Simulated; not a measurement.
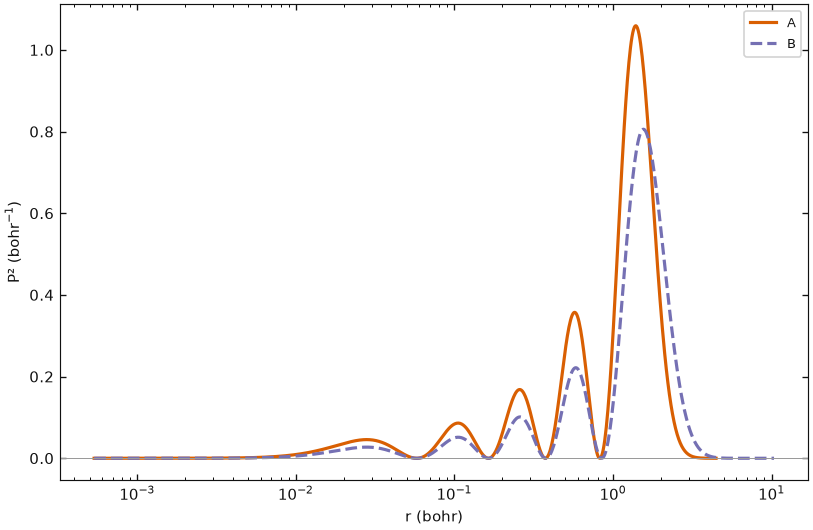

Two charge states of plutonium were computed: Pu²⁺ in [Xe] 4f14 5d10 5f6 6s1 6p6 7s1 (high spin); Pu⁹⁺ in [Xe] 4f14 5d9 6s2 6p6 (high spin). The calculation used the in-house radial solver at this level: scalar-relativistic Kohn-Sham, PBEsol, spin-polarised, spherical densities, finite nucleus.

The plot shows P² of the 6p down orbital in both runs (large components where relativistic).

**Assign A and B.**

A is Pu⁹⁺ in [Xe] 4f14 5d9 6s2 6p6 (high spin) (⟨r⟩ = 1.45 bohr, eigenvalue −138.7 eV); B is Pu²⁺ in [Xe] 4f14 5d10 5f6 6s1 6p6 7s1 (high spin) (⟨r⟩ = 1.75 bohr, eigenvalue −37.6 eV). Fewer electrons screen less, so the orbital shrinks.

Time and hardware: of two timed runs behind this, the shorter took 0.33 s of wall time and the longer 0.36 s, on one thread (processor not recorded).
